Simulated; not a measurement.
# C on Au(111): change of the work function, part 2 of 4

How does C on the fcc site change the work function of Au(111) as the layer fills?

Plane-wave DFT, PBE, built-in PAW.

So far, work function, upper face (eV): step 2 (the clean slab) 5.16.

## 3. The covered slab, k-mesh 4×4×1, coverage 0.111 ML

System of this step: Au36C (C/Au(111)). The cell holds 37 atoms: 36 Au and 1 C. Its edges and angles: a = 8.655 Å, b = 8.655 Å, c = 26.704 Å, α = 90.0°, β = 90.0°, γ = 60.0°. Vacuum lies along c.

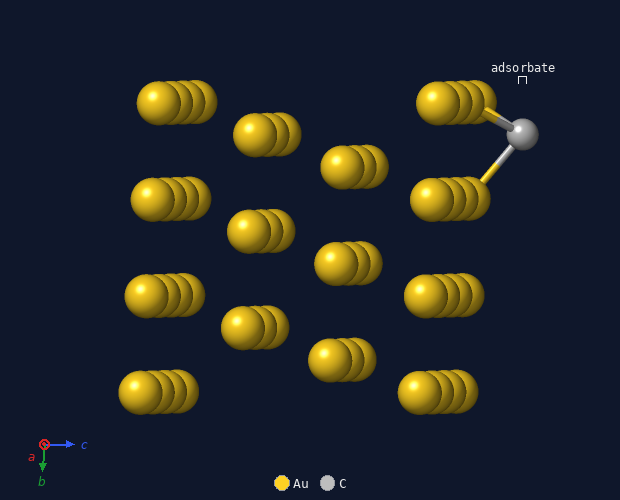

The cell of this step (gold yellow, carbon light grey). Bonds to atoms that aren't drawn are left out. Some periodic images of atoms are drawn too.

The clean slab as it ended is repeated in the plane and the adsorbate is set on one face; the cell's size fixes the coverage, and the k-mesh shrinks with it to keep the sampling density about even. Adsorbate and upper layers relax, since the dipole depends on the height.

input.yaml reads:

```yaml
crystal:
  lattice:
    - [8.6549870016, 0.0, 0.0]
    - [4.3274935008, 7.4954386128, 0.0]
    - [0.0, 0.0, 26.7040770624]
  atoms:
    - { symbol: Au, position: [0.0, 0.0, 0.337027188] }
    - { symbol: Au, position: [0.1111111111, 0.1111111111, 0.4252380291] }
    - { symbol: Au, position: [0.2222222222, 0.2222222222, 0.516497712] }
    - { symbol: Au, position: [0.0, 0.0, 0.6100974556] }
    - { symbol: Au, position: [0.0, 0.3333333333, 0.337027188] }
    - { symbol: Au, position: [0.1111111111, 0.4444444444, 0.4252380291] }
    - { symbol: Au, position: [0.2222222222, 0.5555555556, 0.516497712] }
    - { symbol: Au, position: [0.0, 0.3333333333, 0.6100974556] }
    - { symbol: Au, position: [0.0, 0.6666666667, 0.337027188] }
    - { symbol: Au, position: [0.1111111111, 0.7777777778, 0.4252380291] }
    - { symbol: Au, position: [0.2222222222, 0.8888888889, 0.516497712] }
    - { symbol: Au, position: [0.0, 0.6666666667, 0.6100974556] }
    - { symbol: Au, position: [0.3333333333, 0.0, 0.337027188] }
    - { symbol: Au, position: [0.4444444444, 0.1111111111, 0.4252380291] }
    - { symbol: Au, position: [0.5555555556, 0.2222222222, 0.516497712] }
    - { symbol: Au, position: [0.3333333333, 0.0, 0.6100974556] }
    - { symbol: Au, position: [0.3333333333, 0.3333333333, 0.337027188] }
    - { symbol: Au, position: [0.4444444444, 0.4444444444, 0.4252380291] }
    - { symbol: Au, position: [0.5555555556, 0.5555555556, 0.516497712] }
    - { symbol: Au, position: [0.3333333333, 0.3333333333, 0.6100974556] }
    - { symbol: Au, position: [0.3333333333, 0.6666666667, 0.337027188] }
    - { symbol: Au, position: [0.4444444444, 0.7777777778, 0.4252380291] }
    - { symbol: Au, position: [0.5555555556, 0.8888888889, 0.516497712] }
    - { symbol: Au, position: [0.3333333333, 0.6666666667, 0.6100974556] }
    - { symbol: Au, position: [0.6666666667, 0.0, 0.337027188] }
    - { symbol: Au, position: [0.7777777778, 0.1111111111, 0.4252380291] }
    - { symbol: Au, position: [0.8888888889, 0.2222222222, 0.516497712] }
    - { symbol: Au, position: [0.6666666667, 0.0, 0.6100974556] }
    - { symbol: Au, position: [0.6666666667, 0.3333333333, 0.337027188] }
    - { symbol: Au, position: [0.7777777778, 0.4444444444, 0.4252380291] }
    - { symbol: Au, position: [0.8888888889, 0.5555555556, 0.516497712] }
    - { symbol: Au, position: [0.6666666667, 0.3333333333, 0.6100974556] }
    - { symbol: Au, position: [0.6666666667, 0.6666666667, 0.337027188] }
    - { symbol: Au, position: [0.7777777778, 0.7777777778, 0.4252380291] }
    - { symbol: Au, position: [0.8888888889, 0.8888888889, 0.516497712] }
    - { symbol: Au, position: [0.6666666667, 0.6666666667, 0.6100974556] }
    - { symbol: C, position: [0.1111111111, 0.1111111111, 0.662972812] }
kpoints:
  mp_grid: { grid: [4, 4, 1] }
hamiltonian:
  xc: pbe
scf:
  occupations: { method: fermi_dirac, width: 0.1 }
  convergence: { dr2_threshold: 1.0e-08 }
efield:
  axis: 3
  dipole_correction: true
  ramp_position: 0.97
  ramp_width: 0.06
relax:
  f_tol: 0.02
  max_steps: 60
  constraints:
    - { sites: [0, 1, 4, 5, 8, 9, 12, 13, 16, 17, 20, 21, 24, 25, 28, 29, 32, 33] }
output:
  write_potential: true
  write_density: true
  volumetric_format: npy
```

Run with:

```bash
dft run input.yaml --threads 4 --pin off --max-ram 16384MiB --backend cpu --events-out ev --progress --plain --runs-dir out
```

Numbers of over 12 decimals in the logs are rounded to 6 here.

The program printed:

```text
[...]
Crystal: 37 atoms, lattice volume = 1732.372 Å³
Basis set: ecut = 420 eV, 33887 PW (Γ), exchange–correlation on 120×120×360 points (8 copies of the dense FFT grid, shifted against one another)
Bands: 413, of which v1, the nominal top of the filled ones, is band 344 counted from 1 (343 counted from 0)
Symmetry: 6 space group operations
[...]
k-points: 4 of 16 (time reversal used)
[...]
SCF iter   1: F=—  HF=-473617.100411 eV  |F-HF|=—  |Δ(HF+E_count)|=         —  Δρ=3.55e-3  dr2=2.66e0  ethr=1.77e-3  p=-0.140 e·Å  D=-1.46e-2 V/Å  ΔV_dip=0.39 eV  dr2_dipole=2.92e-2  V_vac-E_F(+/−)=5.06/4.67 eV  ⟨swp⟩=7.0  Hψ=6570  notcnv=0  defer=150
[...]
SCF iter  10: F=-473617.008486 eV  HF=-473617.008486 eV  |F-HF|=2.74e-8  |Δ(HF+E_count)|=   1.43e-7  Δρ=2.57e-7  dr2=1.51e-9  ethr=1.45e-12  p=-0.115 e·Å  D=-1.20e-2 V/Å  ΔV_dip=0.32 eV  dr2_dipole=2.80e-11  V_vac-E_F(+/−)=5.46/5.14 eV  ⟨swp⟩=9.2  Hψ=10288  notcnv=0
SCF 1 converged in 10 iterations: F = -473617.008486 eV  dr2 = 1.51e-9
[...]
relax step   1: F+E_penalty+E_count = -473617.00848647 eV  Δ(F+E_penalty+E_count) = +0.000e0 eV  max|allowed force component| = 2.140e0 eV/Å  Δτ_max = 0.0000 Å  (10 SCF iters, accepted)
[...]
SCF iter   9: F=-473617.365691 eV  HF=-473617.365691 eV  |F-HF|=1.67e-7  |Δ(HF+E_count)|=   3.80e-7  Δρ=6.55e-7  dr2=7.47e-9  ethr=1.45e-12  p=-0.094 e·Å  D=-9.81e-3 V/Å  ΔV_dip=0.26 eV  dr2_dipole=1.33e-10  V_vac-E_F(+/−)=5.41/5.15 eV  ⟨swp⟩=10.2  Hψ=11186  notcnv=0
SCF 2 converged in 9 iterations: F = -473617.365691 eV  dr2 = 7.47e-9
relax step   2: F+E_penalty+E_count = -473617.36569145 eV  Δ(F+E_penalty+E_count) = -3.572e-1 eV  max|allowed force component| = 1.564e0 eV/Å  Δτ_max = 0.1813 Å  (9 SCF iters, accepted)
SCF iter   1: F=—  HF=-473617.580415 eV  |F-HF|=—  |Δ(HF+E_count)|=         —  Δρ=5.13e-3  dr2=5.11e-1  ethr=4.76e-4  p=-0.094 e·Å  D=-9.81e-3 V/Å  ΔV_dip=0.26 eV  dr2_dipole=4.34e-2  V_vac-E_F(+/−)=5.40/5.14 eV  ⟨swp⟩=6.2  Hψ=5419  notcnv=0  defer=129
[...]
SCF iter   9: F=-473617.472363 eV  HF=-473617.472362 eV  |F-HF|=1.16e-7  |Δ(HF+E_count)|=   1.72e-7  Δρ=6.82e-7  dr2=6.19e-9  ethr=1.45e-12  p=-0.051 e·Å  D=-5.28e-3 V/Å  ΔV_dip=0.14 eV  dr2_dipole=1.57e-10  V_vac-E_F(+/−)=5.30/5.16 eV  ⟨swp⟩=8.2  Hψ=11600  notcnv=0
SCF 3 converged in 9 iterations: F = -473617.472363 eV  dr2 = 6.19e-9
relax step   3: F+E_penalty+E_count = -473617.47236252 eV  Δ(F+E_penalty+E_count) = -1.067e-1 eV  max|allowed force component| = 1.185e0 eV/Å  Δτ_max = 0.1948 Å  (9 SCF iters, accepted)
[...]
relax step   4: F+E_penalty+E_count = -473617.57743091 eV  Δ(F+E_penalty+E_count) = -1.051e-1 eV  max|allowed force component| = 5.396e-2 eV/Å  Δτ_max = 0.0549 Å  (8 SCF iters, accepted)
[...]
relax step   5: F+E_penalty+E_count = -473617.57983381 eV  Δ(F+E_penalty+E_count) = -2.403e-3 eV  max|allowed force component| = 7.572e-2 eV/Å  Δτ_max = 0.0332 Å  (8 SCF iters, accepted)
SCF iter   1: F=—  HF=-473617.580118 eV  |F-HF|=—  |Δ(HF+E_count)|=         —  Δρ=3.84e-4  dr2=1.75e-3  ethr=4.44e-6  p=-0.055 e·Å  D=-5.70e-3 V/Å  ΔV_dip=0.15 eV  dr2_dipole=8.52e-6  V_vac-E_F(+/−)=5.31/5.16 eV  ⟨swp⟩=5.0  Hψ=4270  notcnv=0  defer=179
[...]
SCF iter   7: F=-473617.581044 eV  HF=-473617.581044 eV  |F-HF|=2.94e-8  |Δ(HF+E_count)|=   5.61e-8  Δρ=4.03e-7  dr2=4.03e-9  ethr=1.45e-12  p=-0.056 e·Å  D=-5.86e-3 V/Å  ΔV_dip=0.16 eV  dr2_dipole=1.63e-10  V_vac-E_F(+/−)=5.32/5.16 eV  ⟨swp⟩=9.5  Hψ=10730  notcnv=0
SCF 6 converged in 7 iterations: F = -473617.581044 eV  dr2 = 4.03e-9
relax step   6: F+E_penalty+E_count = -473617.58104359 eV  Δ(F+E_penalty+E_count) = -1.210e-3 eV  max|allowed force component| = 7.265e-3 eV/Å  Δτ_max = 0.0205 Å  (7 SCF iters, accepted)
NSCF: frozen V_eff on 4 k-points
[...]
WARN: The output density's exchange-correlation potential varies sharply where the density is thin. Do not read a vacuum level from v_tot or v_xc, or from such a field of the output density. On a cell that repeats whose density bears no net charge and no dipole along the vacuum's axis use v_es (v_loc + v_h of the components); under efield.dipole_correction with no amplitude use v_es + v_field, which holds any externa [...]
SCF converged after 7 iterations
Free energy (F): -473617.581044 eV
[...]
Internal energy: -473617.060664 eV  (E = F + TS)
E sigma→0 (E₀):  -473617.320854 eV
Entropy (-TS):   -0.520379 eV (-14.064 meV/atom)
Fermi energy:    3.962401 eV
Dipole field:    D = -0.005855 V/Å  (p = -0.056052 e·Å, saw-weighted, corrected)
Work function:   Φ+ = 5.3184 eV   Φ− = 5.1620 eV
[...]
--- Forces (eV/Å), atoms counted from 1 ---
  atom   1  Au     0.00816430     0.00471366    -0.50676376
  atom   2  Au    -0.00000000     0.00000000     0.47345855
  atom   3  Au     0.00227472     0.00131331    -0.00578923
  atom   4  Au     0.00138944     0.00080220     0.00694161
  atom   5  Au     0.00000000    -0.00942732    -0.50676376
  atom   6  Au     0.00863702    -0.00843131     0.49435567
  atom   7  Au    -0.00154958     0.00089465    -0.00033401
  atom   8  Au     0.00000000    -0.00160439     0.00694161
  atom   9  Au    -0.01075411     0.00620889    -0.47781645
  atom  10  Au     0.01162024    -0.00326422     0.49435567
  atom  11  Au    -0.00000000    -0.00262662    -0.00578923
  atom  12  Au     0.00288155    -0.00166366     0.00029149
  atom  13  Au    -0.00816430     0.00471366    -0.50676376
  atom  14  Au    -0.00298322     0.01169553     0.49435567
  atom  15  Au     0.00000000    -0.00178930    -0.00033401
  atom  16  Au    -0.00138944     0.00080220     0.00694161
  atom  17  Au     0.00768681     0.00443798    -0.50239866
  atom  18  Au    -0.00000000     0.00000000     0.47163395
  atom  19  Au     0.00154958     0.00089465    -0.00033401
  atom  20  Au     0.00168989     0.00097566    -0.00013511
  atom  21  Au     0.00000000    -0.00887597    -0.50239866
  atom  22  Au    -0.01162024    -0.00326422     0.49435567
  atom  23  Au     0.00183038    -0.00105677    -0.00286342
  atom  24  Au    -0.00000000    -0.00195131    -0.00013511
  atom  25  Au     0.00000000    -0.01241777    -0.47781645
  atom  26  Au     0.00298322     0.01169553     0.49435567
  atom  27  Au    -0.00227472     0.00131331    -0.00578923
  atom  28  Au     0.00000000     0.00332733     0.00029149
  atom  29  Au    -0.00768681     0.00443798    -0.50239866
  atom  30  Au    -0.00863702    -0.00843131     0.49435567
  atom  31  Au    -0.00000000     0.00211354    -0.00286342
  atom  32  Au    -0.00168989     0.00097566    -0.00013511
  atom  33  Au     0.01075411     0.00620889    -0.47781645
  atom  34  Au    -0.00000000     0.00000000     0.54813880
  atom  35  Au    -0.00183038    -0.00105677    -0.00286342
  atom  36  Au    -0.00288155    -0.00166366     0.00029149
  atom  37  C     -0.00000000     0.00000000     0.00726500
  max |Σ_I F_I| component: 2.77e-5 eV/Å
--- Band table (eV) ---
  k-point 0: bands = [... 340 lower, 2.8509, 2.8923, 2.8923, 3.1734, 3.1734, 3.2120, 3.4944, 4.5127, ... 65 higher]
  k-point 1: bands = [... 340 lower, 2.8620, 2.9317, 3.0266, 3.5439, 3.7159, 3.8262, 4.1806, 4.3783, ... 65 higher]
  k-point 2: bands = [... 340 lower, 3.8404, 3.9405, 3.9613, 4.0835, 4.0898, 4.1226, 4.3991, 4.4280, ... 65 higher]
  k-point 3: bands = [... 340 lower, 3.7170, 3.9415, 3.9594, 3.9937, 4.1509, 4.1924, 4.3454, 4.4331, ... 65 higher]
--- Relaxed structure (6 steps of the walk, 6 accepted, 0 SCFs on fresh bases) ---
  F+E_penalty+E_count = -473617.58104359 eV   max|allowed force component| = 7.265e-3 eV/Å
  atoms:
    - { symbol: Au, position: [1.111111328069972e-11, 1.1111113280699722e-11, 0.337027188] }
    - { symbol: Au, position: [0.111111, 0.111111, 0.4252380291] }
    - { symbol: Au, position: [0.221049, 0.221049, 0.517407] }
    - { symbol: Au, position: [-0.00855963, -0.00855963, 0.615885] }
    - { symbol: Au, position: [1.1111084274872951e-11, 0.333333, 0.337027188] }
    - { symbol: Au, position: [0.111111, 0.444444, 0.4252380291] }
    - { symbol: Au, position: [0.220662, 0.556335, 0.515839] }
    - { symbol: Au, position: [-0.00855963, 0.350453, 0.615885] }
    - { symbol: Au, position: [-2.2222224060897133e-11, 0.666667, 0.337027188] }
    - { symbol: Au, position: [0.111111, 0.777778, 0.4252380291] }
    - { symbol: Au, position: [0.221049, 0.891235, 0.517407] }
    - { symbol: Au, position: [-0.00138469, 0.667359, 0.609960] }
    - { symbol: Au, position: [0.333333, 1.1111113280699722e-11, 0.337027188] }
    - { symbol: Au, position: [0.444444, 0.111111, 0.4252380291] }
    - { symbol: Au, position: [0.556335, 0.220662, 0.515839] }
    - { symbol: Au, position: [0.350453, -0.00855963, 0.615885] }
    - { symbol: Au, position: [0.333333, 0.333333, 0.337027188] }
    - { symbol: Au, position: [0.444444, 0.444444, 0.4252380291] }
    - { symbol: Au, position: [0.556335, 0.556335, 0.515839] }
    - { symbol: Au, position: [0.334897, 0.334897, 0.608185] }
    - { symbol: Au, position: [0.333333, 0.666667, 0.337027188] }
    - { symbol: Au, position: [0.444444, 0.777778, 0.4252380291] }
    - { symbol: Au, position: [0.553639, 0.889847, 0.517067] }
    - { symbol: Au, position: [0.334897, 0.663539, 0.608185] }
    - { symbol: Au, position: [0.666667, -2.2222204306928902e-11, 0.337027188] }
    - { symbol: Au, position: [0.777778, 0.111111, 0.4252380291] }
    - { symbol: Au, position: [0.891235, 0.221049, 0.517407] }
    - { symbol: Au, position: [0.667359, -0.00138469, 0.609960] }
    - { symbol: Au, position: [0.666667, 0.333333, 0.337027188] }
    - { symbol: Au, position: [0.777778, 0.444444, 0.4252380291] }
    - { symbol: Au, position: [0.889847, 0.553639, 0.517067] }
    - { symbol: Au, position: [0.663539, 0.334897, 0.608185] }
    - { symbol: Au, position: [0.666667, 0.666667, 0.337027188] }
    - { symbol: Au, position: [0.777778, 0.777778, 0.4252380291] }
    - { symbol: Au, position: [0.889847, 0.889847, 0.517067] }
    - { symbol: Au, position: [0.667359, 0.667359, 0.609960] }
    - { symbol: C, position: [0.111111, 0.111111, 0.648549] }
```

Elapsed: 16 min, on 4 threads of Arm Neoverse V1, shared host; peak memory 12 GiB; 48 min of CPU time.

Relaxation path:

| step | energy less that of the first step (eV) | largest force component (eV/Å) |
| --- | --- | --- |
| 1 | 0.0000 | 2.1404 |
| 2 | -0.3572 | 1.5640 |
| 3 | -0.4639 | 1.1849 |
| 4 | -0.5689 | 0.0540 |
| 5 | -0.5713 | 0.0757 |
| 6 | -0.5726 | 0.0073 |

The run keeps the 6 symmetry operations that it works with, so distortions that break them were not tested.

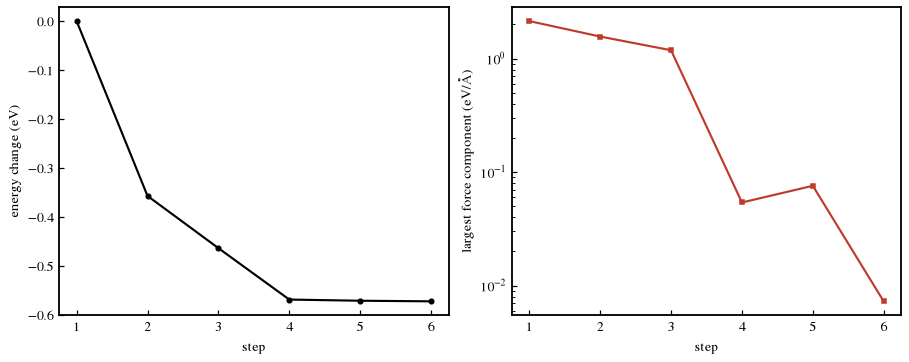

Energy and largest force along the relaxation.

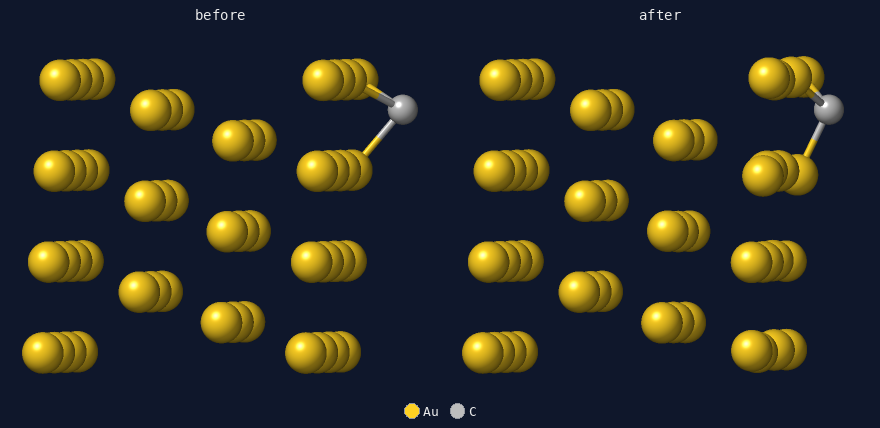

The structure before and after the relaxation, drawn at the same scale. Bonds to atoms that aren't drawn are left out.

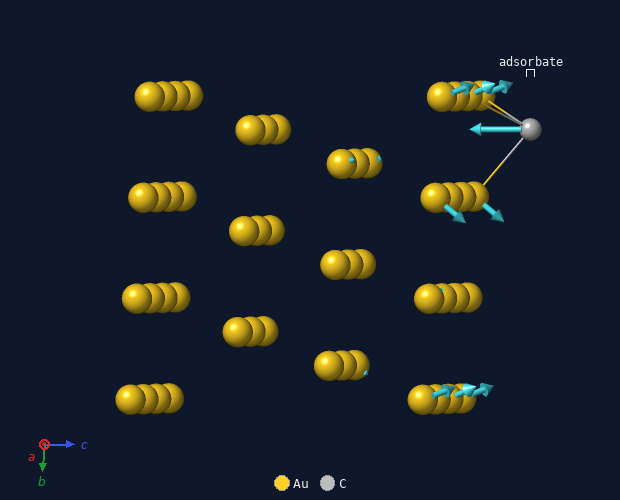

Displacements in the relaxation, exaggerated; the longest in the cell stands for 0.39 Å. Bonds to atoms that aren't drawn are left out. Some periodic images of atoms are drawn too.

The atoms that moved most (Å):

| atom | dx | dy | dz | length |
| --- | --- | --- | --- | --- |
| C37 | 0.000 | 0.000 | -0.385 | 0.385 |
| Au16 | 0.111 | -0.064 | 0.155 | 0.201 |
| Au4 | -0.111 | -0.064 | 0.155 | 0.201 |
| Au8 | 0.000 | 0.128 | 0.155 | 0.201 |
| Au32 | -0.020 | 0.012 | -0.051 | 0.056 |
| Au20 | 0.020 | 0.012 | -0.051 | 0.056 |
| Au24 | 0.000 | -0.023 | -0.051 | 0.056 |
| Au11 | 0.000 | 0.018 | 0.024 | 0.030 |

The relaxed structure:

```xyz
37
Lattice="8.6550 0.0000 0.0000 4.3275 7.4954 0.0000 0.0000 0.0000 26.7041" Properties=species:S:1:pos:R:3
Au    0.0000    0.0000    9.0000
Au    1.4425    0.8328   11.3556
Au    2.8698    1.6569   13.8169
Au   -0.1111   -0.0642   16.4466
Au    1.4425    2.4985    9.0000
Au    2.8850    3.3313   11.3556
Au    4.3174    4.1700   13.7750
Au    1.4425    2.6268   16.4466
Au    2.8850    4.9970    9.0000
Au    4.3275    5.8298   11.3556
Au    5.7700    6.6802   13.8169
Au    2.8760    5.0021   16.2884
Au    2.8850    0.0000    9.0000
Au    4.3275    0.8328   11.3556
Au    5.7700    1.6540   13.7750
Au    2.9961   -0.0642   16.4466
Au    4.3275    2.4985    9.0000
Au    5.7700    3.3313   11.3556
Au    7.2226    4.1700   13.7750
Au    4.3478    2.5102   16.2410
Au    5.7700    4.9970    9.0000
Au    7.2125    5.8298   11.3556
Au    8.6425    6.6698   13.8078
Au    5.7700    4.9735   16.2410
Au    5.7700    0.0000    9.0000
Au    7.2125    0.8328   11.3556
Au    8.6702    1.6569   13.8169
Au    5.7700   -0.0104   16.2884
Au    7.2125    2.4985    9.0000
Au    8.6550    3.3313   11.3556
Au   10.0975    4.1498   13.8078
Au    7.1922    2.5102   16.2410
Au    8.6550    4.9970    9.0000
Au   10.0975    5.8298   11.3556
Au   11.5524    6.6698   13.8078
Au    8.6640    5.0021   16.2884
C     1.4425    0.8328   17.3189
```

This step gave:

```
energy at zero smearing        : -473617.3209 eV
work function, upper face      : 5.318 eV
work function, lower face      : 5.162 eV
dipole along the normal        : -0.05605 e·Å
step between the vacuum levels : 0.1563 eV
```

Running mean over 2.356 Å of the planar mean; the ramp of the sawtooth is left out. Table of electron's electrostatic potential energy less the Fermi level by z:

| z (Å) | electron's electrostatic potential energy less the Fermi level (eV) |
| --- | --- |
| 4 | 5.16 |
| 6 | 5.10 |
| 8 | -3.41 |
| 10 | -8.62 |
| 12 | -8.21 |
| 14 | -8.40 |
| 16 | -8.34 |
| 18 | 1.98 |
| 20 | 5.31 |
| 22 | 5.32 |

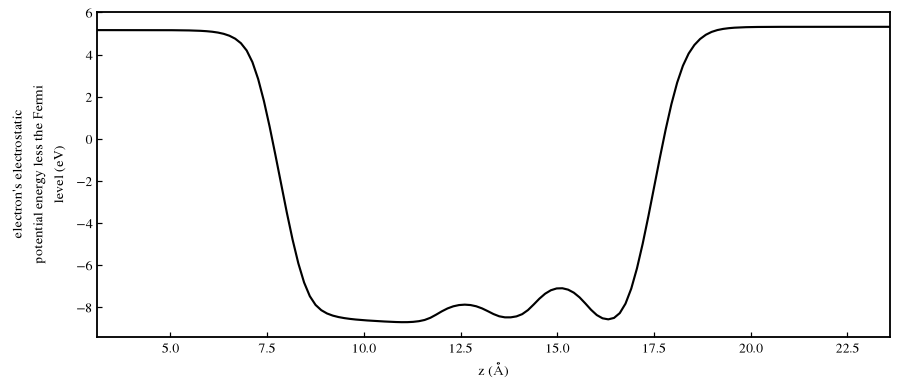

Electron's electrostatic potential energy less the Fermi level against z.

The relaxation took 6 steps and lowered the energy by 0.57 eV; the largest force on the free atoms ends at 0.0073 eV/Å.

The covered face has 5.32 eV, +0.16 eV against the clean one; the bare back face has moved by +0.07 eV, a measure of how thin the slab is.

(Part 2 of 4 ends here.)

[Logs are printed without paths, hosts, clocks, repeated set-up lines and the standing remarks that a program may print on its own settings, such as how far it seeks lower states.]

[Hosts, paths, dates, database ids (printed as entryN), source tags and the programs' standing remarks are cut or masked in the printed files.]

[Maps of the electrostatic potential energy from the program leave out the sawtooth potential of an applied field or a dipole correction, so their vacuum need not be flat; planar profiles and work functions include it.]
